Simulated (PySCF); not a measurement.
## Electronic structure of H₆Si₂Zn (Zn(SiH3)2) in real space

Input file:

```
{"job": {"kind": "sp", "xc": "B3LYP", "basis": "ma-def2-SVP", "d3": "d3bj", "grid": 2}, "charge": 0, "multiplicity": 1}
Zn     0.004344     0.004481    -0.005570
Si     0.054337    -0.075168     2.381582
H      0.973103    -1.154228     2.902469
H     -1.309084    -0.347958     2.970485
H      0.531268     1.225343     2.982643
Si    -0.047821     0.077862    -2.392854
H      1.286375     0.471136    -2.980437
H     -1.059380     1.070287    -2.913983
H     -0.406444    -1.259774    -2.994805
```

Command:

```sh
OMP_NUM_THREADS=1 python redox_run.py task.json out
```

Geometry: BP86-D3(BJ)/def2-SVP.

Computed with DFT single point, gas phase, functional B3LYP in PySCF.

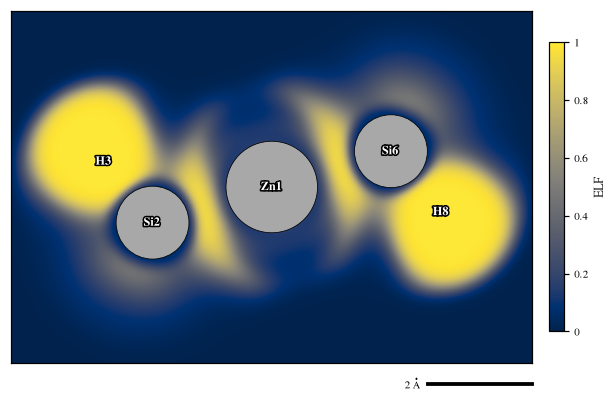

Figure 1. Electron localisation function on the plane of atoms Zn1, Si2 and H3. Grey discs cover the atomic cores.

### What does the map show?

Atoms in the plane: Zn, Si and H. Zn–Si (2.39 Å): the ELF peaks at about 0.95 between the atoms: a shared electron pair. Si–H (1.51 Å): the ELF climbs to about 1 towards the hydrogen, as it does in any bond to H.

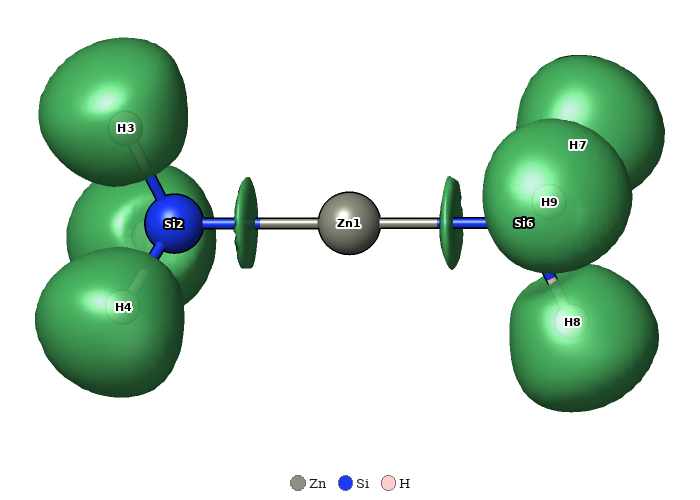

Figure 2. Isosurface of the electron localisation function at 0.9 (green), seen at an oblique angle. Only the valence region is drawn (cores and ρ < 0.01 e/Å³ removed).

### What do the ELF domains correspond to?

At this value the surface marks out two regions between bonded Si–Zn atoms (shared pairs) and six regions around hydrogen nuclei.

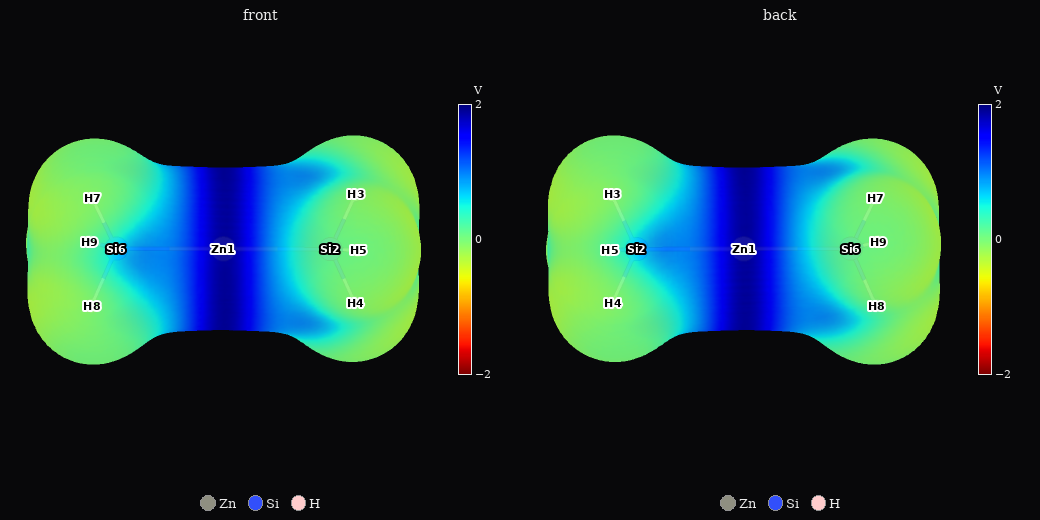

Figure 3. The electrostatic potential painted on the density surface at 0.002 e/bohr³, seen from the front and from behind; the colour scale runs from red (negative) to blue (positive).

### Where is the surface potential most negative and most positive?

The most negative region (about −0.3 V) lies over the H atoms, the most positive (about +1.9 V) over Zn1.

### What dipole moment does the calculation give?

Its dipole moment is zero.

Cost: the PySCF run behind this (9 atoms in its input) needed 9.7 s of wall time on one thread of Arm Neoverse N1, with a peak memory of 0.52 GiB. The host was shared with other jobs.
